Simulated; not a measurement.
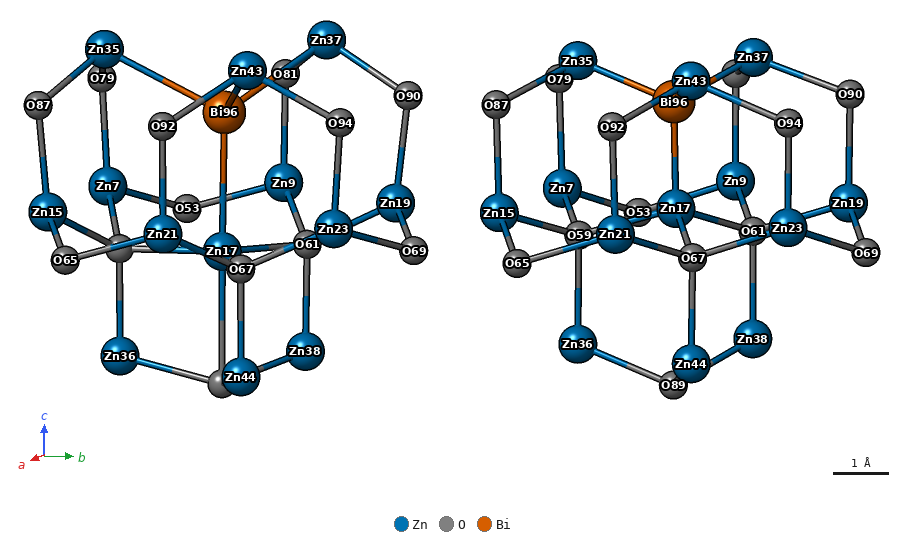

Two geometries of a defect cell of composition Zn₄₈O₄₇Bi, drawn at one scale. One is the start of a relaxation, the other its converged end. The picture is a ball-and-stick view of the atoms within 4.2 Å of the atom that moves most (axes of the cell of the calculation (origin shifted)), seen slightly off an axis.

These are results of DFT, PBEsol, PAW, plane waves, not measurements. Settings: plane-wave cutoff 420 eV; k-point mesh 1 × 1 × 1; mesh shifted by (0.25, 0.25, 0.25); collinear spin; atoms relaxed in a fixed cell; force threshold 0.03 eV/Å; at most 80 steps.

Which geometry has the lower energy?

The left one is the relaxed one. The atoms of the start lie slightly off their symmetric places, so part of the fall in energy undoes that. Over 7 geometry steps the energy falls by 11.773 eV per cell of the calculation. Largest force component: 14 eV/Å at the start, 0.03 eV/Å at the end. Zn17 moves most: 0.79 Å along −c. By element the largest moves are Zn 0.79 Å, O 0.30 Å, Bi 0.23 Å. The lattice vectors keep their values. Among the contacts that change: Zn17–O89 3.248 → 2.433 Å, Zn17–Bi96 1.976 → 2.557 Å, Zn43–Bi96 1.974 → 2.549 Å, Zn37–Bi96 2.012 → 2.572 Å. Bond angles that change, for instance: Zn17–O67–Zn44 109.8° → 90.6°, O61–Zn17–Bi96 110.1° → 91.0°, Zn17–O61–Zn38 108.3° → 90.7°.

The PBEsol relaxation behind this (96 atoms in its input) took 12 s on one NVIDIA GB200 GPU, with 8 threads of Arm Neoverse V2. Command: `dft run in.yaml --threads 8 --pin off --max-ram 118750MiB --runs-dir r --events-out ev --progress --plain --backend cuda --devices 0, --max-vram 170GiB`. The host was shared, so the time is rough. The program was a development build.
